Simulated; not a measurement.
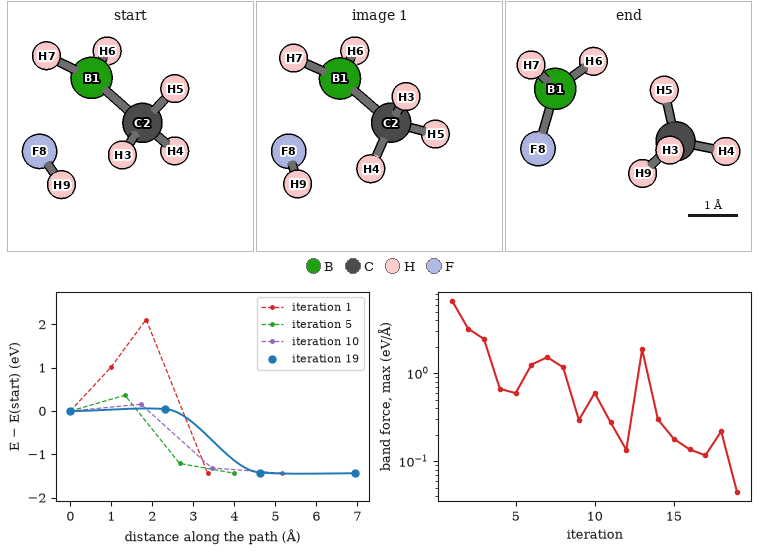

A nudged-elastic-band calculation for CH6BF. Images are numbered from 0 (start) to 3 (end). The plot follows the band through its iterations. The picture is a ball-and-stick view, seen from a free direction.

Level of theory: RKS PBE0-D4/def2-SVP. Run with 2 movable images; no climbing image; force threshold 0.05 eV/Å; iteration limit 60; starting path through a guess of the saddle point.

**How did the profile develop, and is the result final?**

The run is converged, with reservations. The band converged in 19 iterations. The largest component of the band force went from 6.5 to 0.045 eV/Å. No image climbed, so unless symmetry puts the highest image on the saddle point, the true maximum along this path can be higher. So few images resolve the path coarsely. The first iteration put the highest image at 2.11 eV. The energy climbs by 0.05 eV to image 1 and then falls by 1.48 eV, so the end point sits at −1.44 eV.

The run took 41 s on 2 threads of Arm Neoverse V1, with other jobs on the host, peak memory 0.13 GiB.
